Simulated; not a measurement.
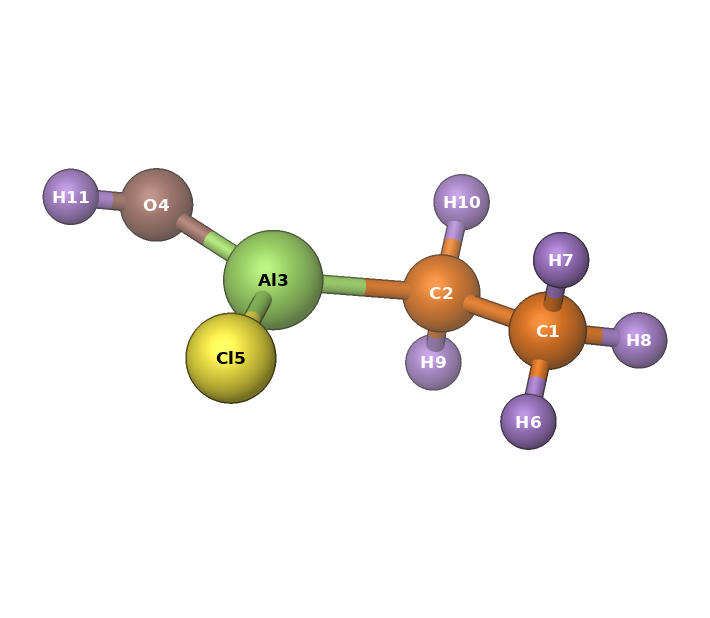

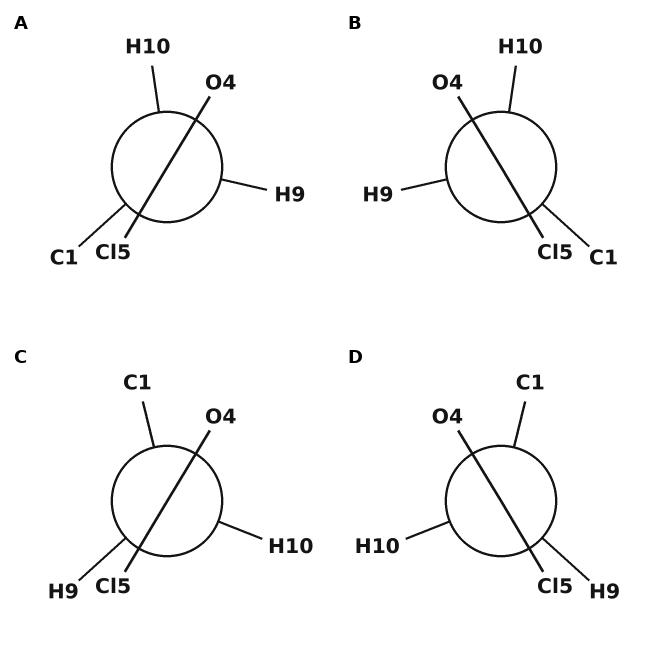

Distant atoms are faded towards the background colour. Bonds that would overlap in a projection are set slightly apart. The geometry was computed by an optimisation with PBE-D4/def2-SVP. No frequency run is at hand to confirm it as a minimum.

Which Newman projection shows the view along Al3–C2, with Al3 in front?

B. The torsion angle Cl5–Al3–C2–C1 is −16°, synperiplanar.

Timing: a run of the calculation behind this (11 atoms in its input) took 33 s on 4 threads of Arm Neoverse V2. The host was shared, so the time is rough. The program was a development build.
